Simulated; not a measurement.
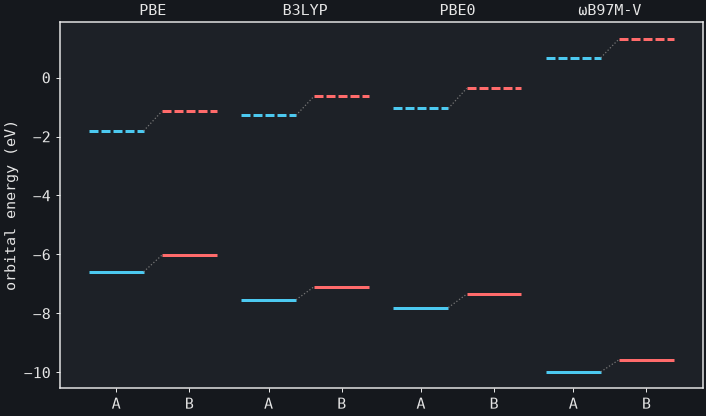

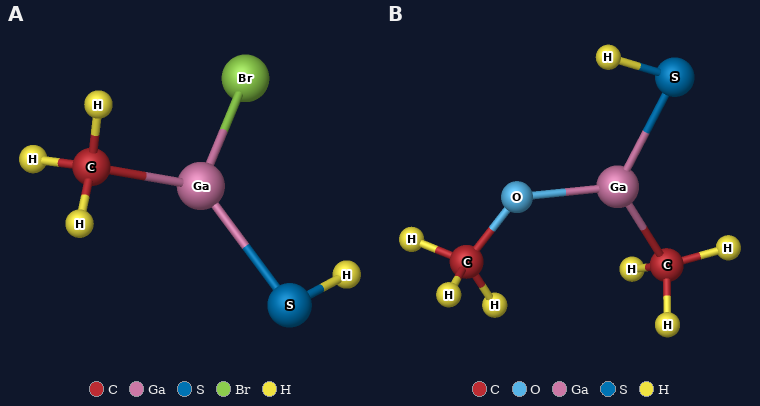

One change: A, CH₄BrGaS (SMILES [CH3][Ga]([SH])[Br]), becomes B, C₂H₇GaOS (SMILES C[O][Ga]([CH3])[SH]). Br on Ga is replaced by CH₃O (bound through O). HOMO (solid) and LUMO (dashed) computed in def2-TZVPP at PBE0-D4/def2-TZVP geometries, both minima by their frequencies, gas phase. Empty levels above zero depend strongly on the basis.

### What does the change do to HOMO and LUMO?

PBE: the HOMO rises by 0.56 eV, the LUMO rises by 0.66 eV, and the separation goes from 4.78 to 4.88 eV. B3LYP: the HOMO rises by 0.45 eV, the LUMO rises by 0.66 eV, and the separation goes from 6.25 to 6.47 eV. PBE0: the HOMO rises by 0.45 eV, the LUMO rises by 0.68 eV, and the separation goes from 6.75 to 6.98 eV. ωB97M-V: the HOMO rises by 0.41 eV, the LUMO rises by 0.64 eV, and the separation goes from 10.65 to 10.88 eV.

### Do the functionals agree on the effect?

They agree on the direction for both levels; the HOMO shift lies between 0.41 and 0.56 eV and the LUMO shift between 0.64 and 0.68 eV, while the separations themselves differ by up to 6.0 eV between functionals.

Known limits of this run: one conformer of each flexible molecule.
